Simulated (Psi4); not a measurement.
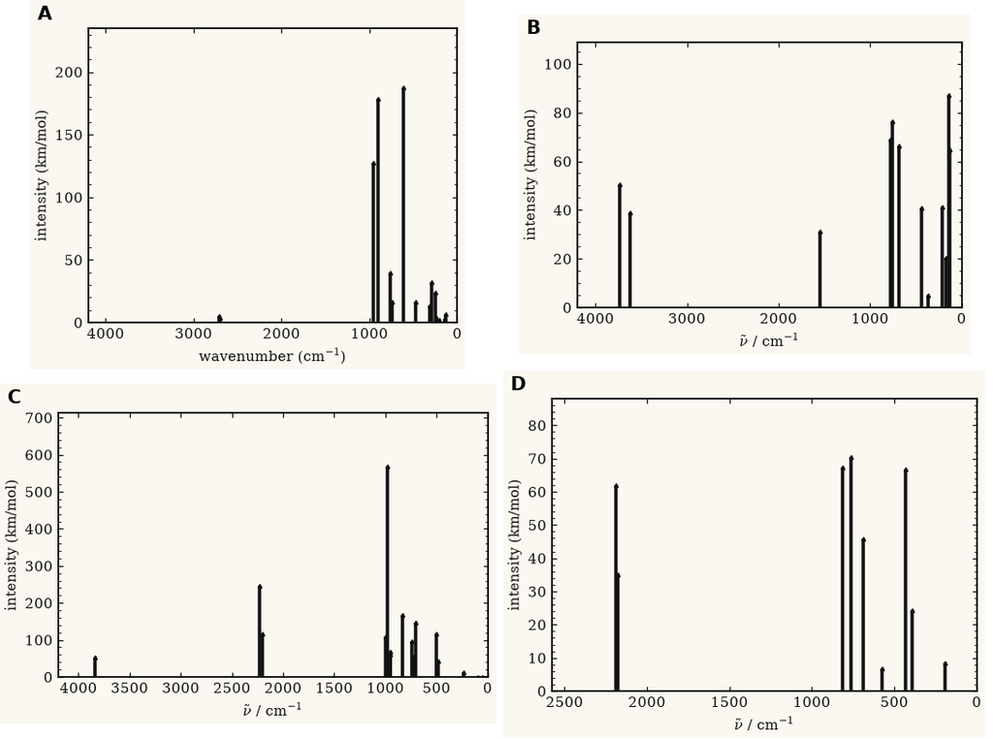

Unscaled harmonic wavenumbers and double-harmonic intensities, PBE0/def2-TZVP (dispersion D4), Psi4 1.11, at a geometry relaxed at this level, isolated molecule. Modes within 2 cm⁻¹ of each other count as one line, with their intensities summed.

> Which panel belongs to which molecule?
1. GaNH₂ClF, SMILES [NH2][Ga]([F])[Cl], singlet
2. GeSiH₄O₂, SMILES [OH][Ge][O][SiH3], singlet
3. SiH₂S₂F₂, SMILES F[Si](F)(S)S
4. GeH₂OCl, SMILES [O][GeH2][Cl], doublet

A: 3 (most intense lines at 608.5, 900.0 and 958.4 cm⁻¹)
B: 1 (most intense lines at 141.7, 754.1 and 772.0 cm⁻¹)
C: 2 (most intense lines at 977.9, 2225.7 and 831.8 cm⁻¹)
D: 4 (most intense lines at 761.3, 816.9 and 432.6 cm⁻¹)

Caveats, for all or some of the runs: closed-shell singlet; other spin states weren't compared here; one conformer of a flexible molecule.

Time and hardware: 3 of the runs behind this (Psi4; inputs of 5 to 8 atoms) took 8.3 to 15 min of wall time each, on one thread of AMD EPYC 7R43 (Zen 3) or Intel Xeon Platinum 8259CL (Skylake/Cascade Lake). The hosts were shared, so the times are rough.
